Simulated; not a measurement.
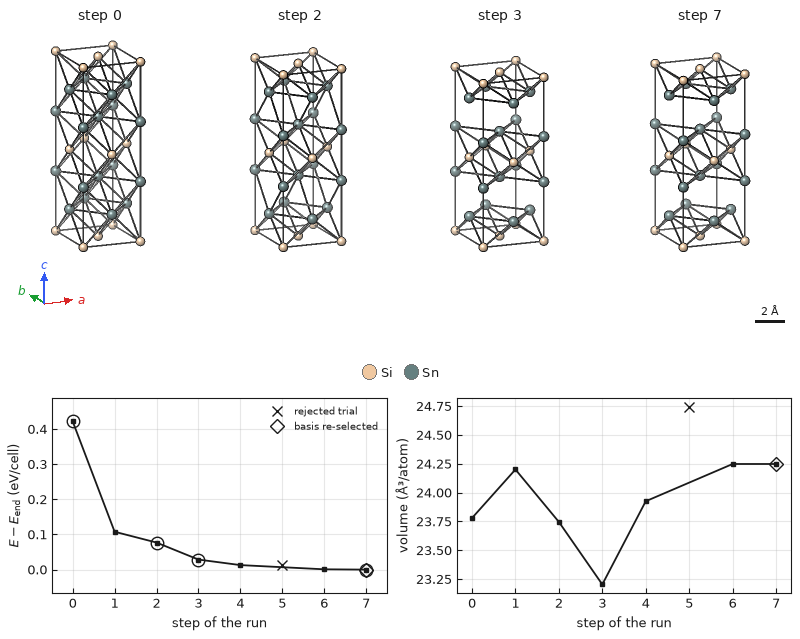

Frames of a relaxation of crystalline SiSn$_{2}$ (a generated structure, set up in Fmmm) (coarse preliminary run), marked on the history of the run. The picture is a ball-and-stick view of the conventional cell (4 times the calculation's cell), seen slightly off an axis. Lengths and directions refer to the drawn axes.

The calculation used an electronic-structure code, DFT PBE, scalar-relativistic, plane waves, PAW.

The input:
```yaml
crystal:
  lattice:
    - [0.0, 2.5273127, 6.50698862]
    - [2.16899621, 0.0, 6.50698862]
    - [2.16899621, 2.5273127, 0.0]
  atoms:
    - { symbol: Si, position: [0.0, 0.0, 0.0] }
    - { symbol: Sn, position: [0.33333333, 0.33333333, 0.66666667] }
    - { symbol: Sn, position: [0.66666667, 0.66666667, 0.33333333] }
basis:
  ecutwfc: 420
kpoints:
  mp_grid: { grid: [6, 6, 6] }
hamiltonian:
  xc: pbe
scf:
  occupations: { method: gaussian, width: 0.1 }
  lower_state_search: "off"
output:
  forces: true
  stress: true
  eigenvalues: true
relax:
  adjacent_minimum: "off"
  f_tol: 0.04
  max_steps: 70
  cell: { stress_tol: 0.4 }
```

Command:
```bash
dft run input.yaml --threads 1 --pin off --max-ram 2560MiB --backend cpu --events-out ev --progress --plain --runs-dir out
```

Q: What happens along the run?

A: The largest moves relative to the cell, 0.33 Å, are those of Sn2 and Sn3. Sn3 goes along −c. Si stays in place. The volume changes by +2.0 %, with a 4.338 → 4.673 Å (+7.7 %), b 5.055 → 5.152 Å (+1.9 %), c 13.014 → 12.087 Å (−7.1 %). Among the contacts that change: Sn2–Sn3 3.067 → 3.558 Å, Sn2–Sn3 (another image) 3.330 → 3.719 Å, Si1–Sn2 3.330 → 3.076 Å, Si1–Sn2 (another image) 3.067 → 2.878 Å. Bond angles that change, for instance: Si1–Sn3–Si1 90.0° → 108.6°, Sn2–Si1–Sn3 90.0° → 71.4°, Sn2–Si1–Sn2 90.0° → 108.6°. The space group stays Fmmm (No. 69). Over 5 accepted moves (7 points after the start) the energy falls by 0.422 eV per cell of the calculation. The largest force component goes from 1.2 to 0.03 eV/Å. The pressure goes from 1.10 to −0.09 GPa. The line search rejected the trial step at point 5 of the run, counted from 0. The SCF was repeated once at an unchanged geometry on a basis and grid sized afresh for the cell, which shifted the energy by 0.9 meV per cell of the calculation at most. Energy changes below include the shifts from bases selected anew. From step 0 to 2: Sn atoms move most (0.24 Å), volume −0.1 %, energy −0.345 eV per cell of the calculation. From step 2 to 3: Sn atoms move most (0.10 Å), volume −2.3 %, energy −48.4 meV per cell of the calculation. From step 3 to 7: volume +4.5 %, energy −28.6 meV per cell of the calculation.

Cost: the PBE cell relaxation behind this (3 atoms in its input) took 78 s of wall time on one thread of Intel Xeon at 2.5 GHz (Skylake/Cascade Lake), with a peak memory of 0.41 GiB. The host was shared, so the time is rough. The program was a development build.
